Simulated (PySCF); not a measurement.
## A study: C4H10N, doublet, SMILES `[CH2]C(C)(C)N`

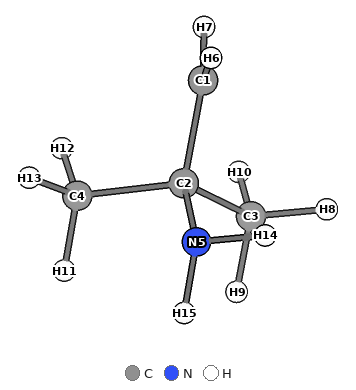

The molecule, with its atoms numbered as below. No frequency check shows the geometry to be a minimum.

Cartesian coordinates (Å):

```
C1      -0.3276    0.7006    1.3251
C2      -0.0210    0.0546    0.0327
C3      -0.8299   -1.2604   -0.1013
C4       1.4832   -0.2939   -0.0392
N5      -0.2988    0.9909   -1.0483
H6      -0.5335    1.7504    1.3696
H7      -0.2747    0.1341    2.2333
H8      -1.8974   -1.0488   -0.0672
H9      -0.5996   -1.7478   -1.0475
H10     -0.5862   -1.9411    0.7096
H11      1.6993   -0.8241   -0.9644
H12      1.7680   -0.9190    0.8018
H13      2.0638    0.6235   -0.0165
H14     -1.2740    1.2672   -1.0374
H15     -0.1019    0.5640   -1.9468
```

### 1. Bonding charge

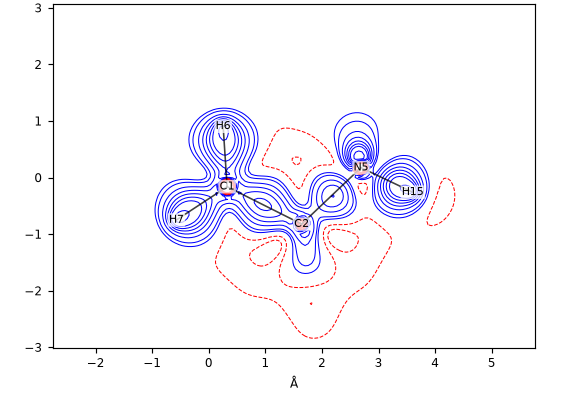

Deformation density (molecule less spherical, spin-averaged free atoms) in the plane of C1, C2, N5, H6, H7 and H15; contours at ±0.05 to ±0.8 e/Å³; solid blue lines: gain, dashed red lines: loss.

PySCF calculation, TPSSh/def2-SVP, gas phase; geometry: GFN2-xTB. The stability of the open-shell solution wasn't checked. GFN2-xTB doesn't know the spin state, so this open-shell geometry is rough.

> Describe the bonding that the map shows.

N5–H15: +0.80 e/Å³ at the bond critical point (bond length 1.01 Å, Mayer order 1.0). C1–H6: +0.70 e/Å³ at the bond critical point (bond length 1.07 Å, Mayer order 1.0). C1–H7: +0.70 e/Å³ at the bond critical point (bond length 1.07 Å, Mayer order 1.0). C1–C2: +0.54 e/Å³ at the bond critical point (bond length 1.48 Å, Mayer order 1.0). C2–N5: +0.33 e/Å³ at the bond critical point (bond length 1.46 Å, Mayer order 1.0). In all, 3.0 electrons gather in the regions of gain relative to the promolecule.

> Where do the Hirshfeld charges lie?

The highest Hirshfeld charge is on H15 (+0.10 e), the lowest on N5 (−0.22 e).

```json
{"atom": "C1", "charge (e)": "−0.06"}
{"atom": "C2", "charge (e)": "+0.07"}
{"atom": "C3", "charge (e)": "−0.11"}
{"atom": "C4", "charge (e)": "−0.10"}
{"atom": "N5", "charge (e)": "−0.22"}
{"atom": "H6", "charge (e)": "+0.03"}
{"atom": "H7", "charge (e)": "+0.03"}
{"atom": "H8", "charge (e)": "+0.02"}
{"atom": "H9", "charge (e)": "+0.03"}
{"atom": "H10", "charge (e)": "+0.03"}
{"atom": "H11", "charge (e)": "+0.03"}
{"atom": "H12", "charge (e)": "+0.03"}
{"atom": "H13", "charge (e)": "+0.03"}
{"atom": "H14", "charge (e)": "+0.10"}
{"atom": "H15", "charge (e)": "+0.10"}
```

### 2. Local ionisation energy

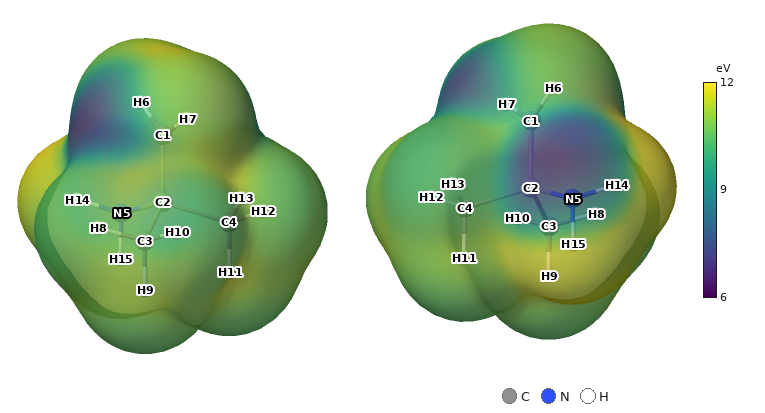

Average local ionisation energy on the surface of electron density 0.001 a.u. (back view left, front view right).

> Where are the most loosely bound electrons on this surface?

The lowest value is 6.7 eV, 1.9 Å from N5. Further minima include 6.9 eV, over C1, off the plane of its three bonds (2.0 Å); 9.6 eV, near H14 (1.59 Å) and H15 (1.72 Å), over N5 (1.9 Å); 10.2 eV, 1.4 Å from H13. For comparison, the highest occupied orbital lies at −5.1 eV.

> What volume does the surface enclose, and what is the dipole moment?

About 121 Å³; the dipole moment is 1.1 D.

### 3. Spin density

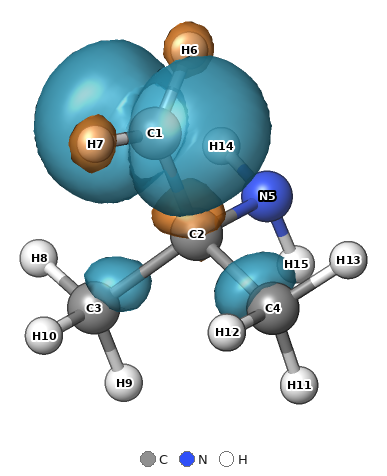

Spin density ρα − ρβ at ±0.03 e/Å³ (light blue: excess α, orange: excess β).

> How is the spin shared among the atoms?

Hirshfeld spin populations: C1 +0.74, H6 +0.05, H7 +0.05, C4 +0.04 and C2 +0.04. ⟨S²⟩ = 0.76, as for a pure state. The picture also shows regions of β spin from spin polarisation; the Hirshfeld sums, whose atoms overlap, net them against the α spin of neighbours.

### 4. In an electric field

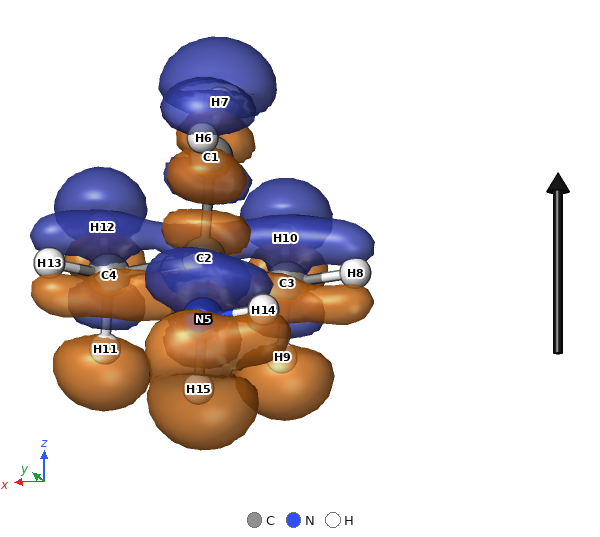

Change of the electron density in a uniform field of 0.10 V/Å along +z (arrow), surfaces at ±0.0008 e/Å³ (orange: gain, blue: loss).

PySCF calculation, B3LYP/def2-SVPD, gas phase; geometry: GFN2-xTB. The stability of the open-shell solution wasn't checked. GFN2-xTB doesn't know the spin state, so this open-shell geometry is rough.

The field was applied in both directions; the picture shows the one opposite to the script's first.

> What dipole is induced, and what polarisability does it imply?

The induced dipole is 0.30 D (along the field); α along this axis, from the fields in both directions, is 60 bohr³ (8.9 Å³).

Run times: of two timed runs behind this (inputs of 15 atoms), the shorter took 78 s of wall time and the longer 2.2 min, on one thread of Arm Neoverse V1. The hosts were shared, so the times are rough.
